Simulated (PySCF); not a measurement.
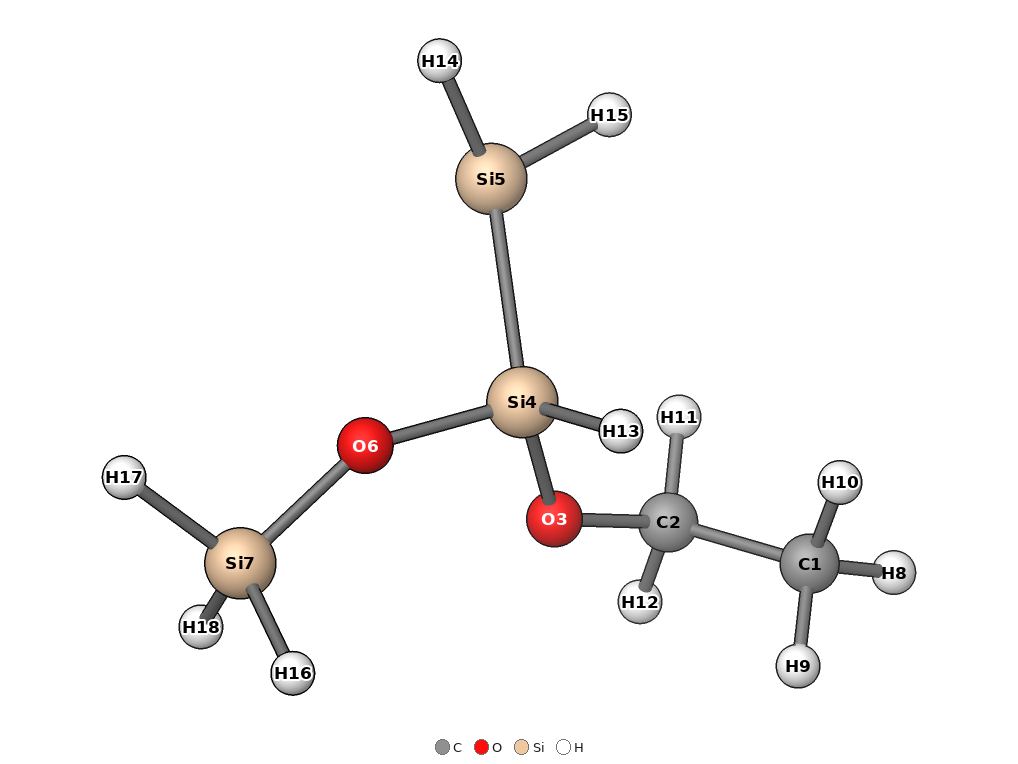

The species is neutral and a spin doublet. Computed geometry: GFN2-xTB optimisation. No frequency run is at hand to confirm it as a minimum. Computed with UKS B3LYP, pcH-1 on C H O Si, non-relativistic (PySCF 2.14.0). Fermi-contact and spin-dipolar terms alone, no spin-orbit part.

### Which nucleus has the largest dipolar (anisotropic) hyperfine coupling?

29Si at Si5: principal values −175.9, 86.8, 89.1 MHz.

List the isotropic and dipolar parts for the nuclei with the largest dipolar parts, one of each equivalent set.

```json
{"atom": "Si5", "isotope": "29Si", "a_iso (MHz)": "−339.6", "dipolar part (MHz)": "−175.9, 86.8, 89.1"}
{"atom": "H15", "isotope": "1H", "a_iso (MHz)": "−6.5", "dipolar part (MHz)": "−10.4, 2.1, 8.4"}
{"atom": "H14", "isotope": "1H", "a_iso (MHz)": "−4.0", "dipolar part (MHz)": "−10.4, 2.2, 8.2"}
{"atom": "Si4", "isotope": "29Si", "a_iso (MHz)": "2.1", "dipolar part (MHz)": "−9.7, 3.3, 6.4"}
{"atom": "H11", "isotope": "1H", "a_iso (MHz)": "0.1", "dipolar part (MHz)": "−1.9, −1.4, 3.4"}
{"atom": "H13", "isotope": "1H", "a_iso (MHz)": "54.3", "dipolar part (MHz)": "−2.5, −0.2, 2.7"}
{"atom": "H10", "isotope": "1H", "a_iso (MHz)": "0.0", "dipolar part (MHz)": "−0.9, −0.8, 1.7"}
{"atom": "H12", "isotope": "1H", "a_iso (MHz)": "−0.1", "dipolar part (MHz)": "−0.8, −0.7, 1.5"}
```

The geometry is semi-empirical. Around Si such bond lengths and angles can be off by a tenth of an ångström or more and by several degrees, and values that hang on the shape move with them.

The PySCF run behind this (18 atoms in its input) took 2.2 min of wall time on one thread of Arm Neoverse V1, with a peak memory of 1.1 GiB. The host was shared with other jobs.
